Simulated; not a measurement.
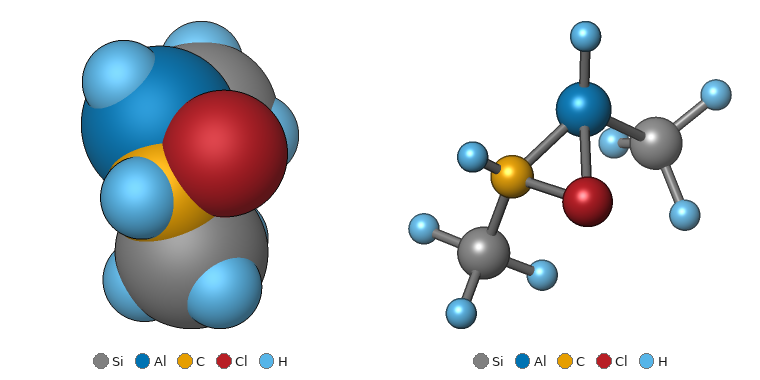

Two views of one molecule.

Computed geometry: PBE0-D4/def2-TZVP optimisation. No frequency run is at hand to confirm it as a minimum.

Question: What is the molecular formula?

Answer: CH8AlClSi2, 13 atoms: 1 carbon, 8 hydrogen, 1 aluminium, 1 chlorine and 2 silicon.

Question: Count the bonded pairs by element.

Answer: 6 Si–H, 1 Al–Si, 1 C–Cl, 1 C–Al, 1 Al–H, 1 Al–Cl, 1 C–Si, 1 C–H. Sticks follow a distance rule.

More results for the same structure follow; atom numbers are the same in all pictures, views and colours differ.

### Shape

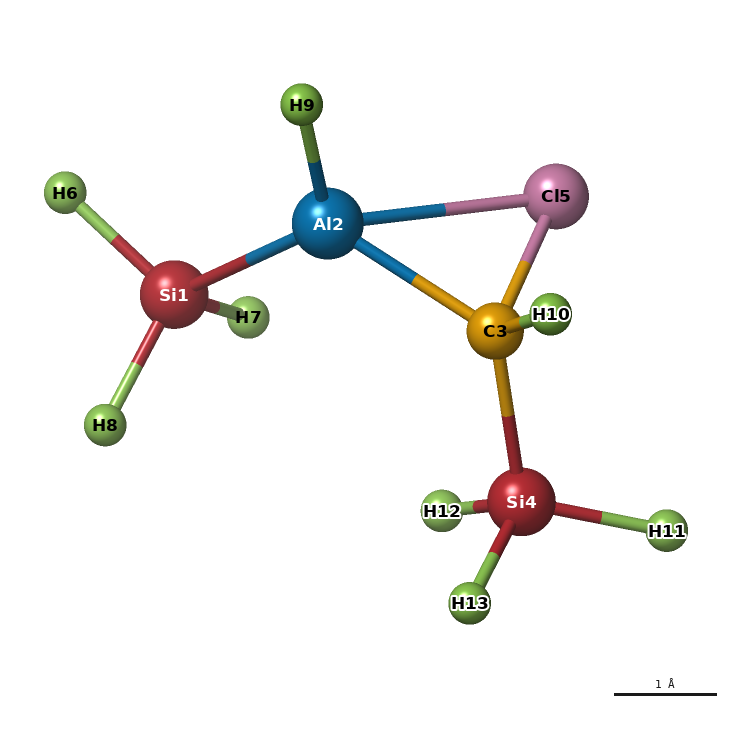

No frequency run is at hand to confirm it as a minimum.

Which atoms are bonded, and how long are the bonds?

| bond | length (Å) |
| --- | --- |
| Si1–Al2 | 2.449 |
| Si1–H6 | 1.491 |
| Si1–H7 | 1.491 |
| Si1–H8 | 1.493 |
| Al2–C3 | 1.974 |
| Al2–Cl5 | 2.437 |
| Al2–H9 | 1.584 |
| C3–Si4 | 1.865 |
| C3–Cl5 | 1.861 |
| C3–H10 | 1.090 |
| Si4–H11 | 1.487 |
| Si4–H12 | 1.485 |
| Si4–H13 | 1.488 |

### Dipole moment

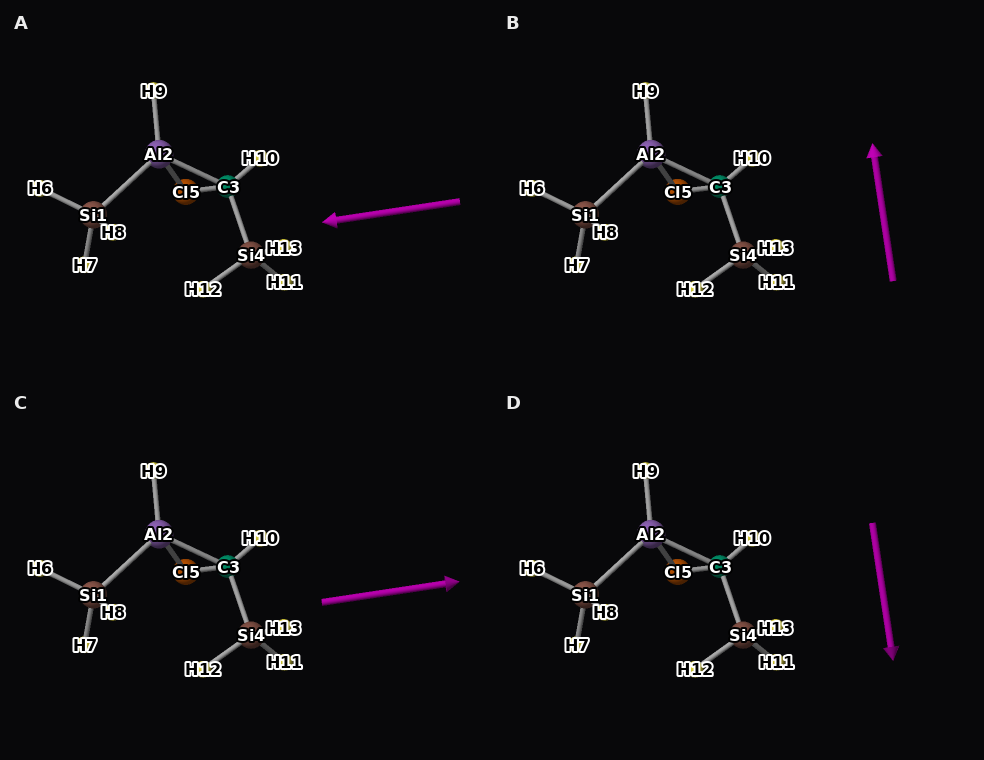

The same molecule four times, each with an arrow. No frequency run is at hand to confirm it as a minimum. Properties computed with RKS PBE0-D4/def2-TZVP.

Question: Which arrow points along the dipole moment, from the negative to the positive end?

Answer: C. The dipole moment is 1.46 D; it points from the side of H6 to the side of H11, H13 (the outermost atoms at the two ends).

### Levels of theory compared

No frequency run is at hand to confirm it as a minimum. Program: an electronic-structure code.

Tabulate HOMO–LUMO gap (eV), HOMO energy (eV) at these levels: B3LYP-D4/def2-TZVPP; PBE-D4/def2-TZVPP; PBE0-D4/def2-TZVPP; r2SCAN-D4/def2-TZVPP; ωB97M-V/def2-TZVPP; ωB97X-V/def2-TZVPP.

```
               level  HOMO–LUMO gap (eV)  HOMO energy (eV)
 B3LYP-D4/def2-TZVPP                5.91             −7.32
   PBE-D4/def2-TZVPP                4.37             −6.42
  PBE0-D4/def2-TZVPP                6.29             −7.52
r2SCAN-D4/def2-TZVPP                4.87             −6.67
  ωB97M-V/def2-TZVPP                9.94             −9.53
  ωB97X-V/def2-TZVPP               10.47             −9.78
```

### Charges

The questions are on Mulliken charges. No frequency run is at hand to confirm it as a minimum. Properties computed with RKS r2SCAN-D4/def2-TZVPP.

Give the Mulliken charges atom by atom.

| atom | value (e) |
| --- | --- |
| Si1 | 0.02 |
| Al2 | 0.47 |
| C3 | −0.24 |
| Si4 | 0.29 |
| Cl5 | −0.11 |
| H6 | −0.07 |
| H7 | −0.06 |
| H8 | −0.07 |
| H9 | −0.16 |
| H10 | 0.11 |
| H11 | −0.07 |
| H12 | −0.05 |
| H13 | −0.07 |

Mulliken values depend strongly on the basis set and can even reverse the polarity of a bond.

Wall-clock times with 13 atoms in the input: PBE-D4/def2-TZVPP single point, 3.4 s; PBE0-D4/def2-TZVPP single point, 4.9 s; r2SCAN-D4/def2-TZVPP single point, 6.5 s; B3LYP-D4/def2-TZVPP single point, 7.5 s; wB97X-V/def2-TZVPP single point, 12 s; wB97M-V/def2-TZVPP single point, 17 s; PBE0-D4/def2-TZVP relaxation, 2.4 min. They ran on 4 threads of Arm Neoverse V2. Launch command: `dft run in.yaml --threads 4 --pin off --events-out ev --progress --plain --max-ram 10444MiB`. The times give a sense of scale, and aren't a controlled comparison. The hosts were shared with other jobs. The program was a development build.
